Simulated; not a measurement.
Two G0W0 runs on CdF2 (fluorite (111) film, 2 layers).

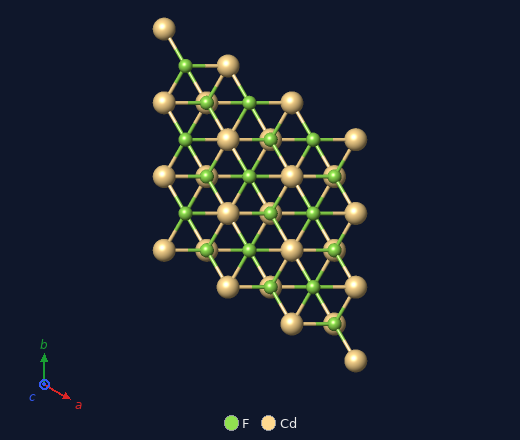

The structure (fluorine green, cadmium orange). 3×3×1 cells are drawn. Some periodic images of atoms are drawn too.

The cell holds 6 atoms: 4 F and 2 Cd. Its edges and angles: a = 3.810 Å, b = 3.810 Å, c = 32.100 Å, α = 90.0°, β = 90.0°, γ = 120.0°. It derives from CdF2. Vacuum lies along c.

```xyz
6
Lattice="3.8099 0.0000 0.0000 -1.9049 3.2995 0.0000 0.0000 0.0000 32.1000" Properties=species:S:1:pos:R:3
F     1.9049    1.0998   16.8196
Cd    0.0000    0.0000   17.5465
F     0.0000    2.1996   18.2679
F     0.0000    2.1996   13.8321
Cd    1.9049    1.0998   14.5535
F     0.0000    0.0000   15.2804
```

The structure was relaxed with LDA (ions only). The runs that relaxed it are not among those shown. PAW set soft_2, made with PBE.

The first (start LDA, 6×6×1 mesh, 480 empty bands, screening to 65 eV; 8 threads of Arm Neoverse V1, shared host) gave, on its mesh: starting gap 3.20 eV, G0W0 gap 6.55 eV, mean of 1 + 4πα/V (set by the cell height) 1.32, 2.6 min.

Q: The second changes empty bands from 480 to 197 and screening cutoff (eV) from 65.0 to 36. What does it give?

It gave: starting gap 3.20 eV, G0W0 gap 7.18 eV, mean of 1 + 4πα/V (set by the cell height) 1.31, 36 s. The G0W0 gap moves by +0.63 eV, +0.00 eV from the start and +0.63 eV from the correction. Σc changes by −0.41 eV at the valence top and +0.22 eV at the conduction bottom, and Σx − Vxc between them by +0.00 eV.

Limits: not at the basis limit; coarse mesh for a sheet; d shell near the gap, gap tends to lie low; no spin-orbit coupling.

[Paths, hosts, dates, memory and timing lines, banners, echoed tables and standing remarks are left out of the program output.]

[Logs are printed without paths, hosts, clocks, repeated set-up lines and the standing remarks that a program may print on its own settings, such as how far it seeks lower states.]

[Runs of the session that timed out or met a known fault of the program may be left out.]

[Cells called generated may have been cut or substituted from an entry of the Crystallography Open Database or the Materials Project.]

[Hosts, paths, dates, database ids (printed as entryN), source tags and the programs' standing remarks are cut or masked in the printed files.]
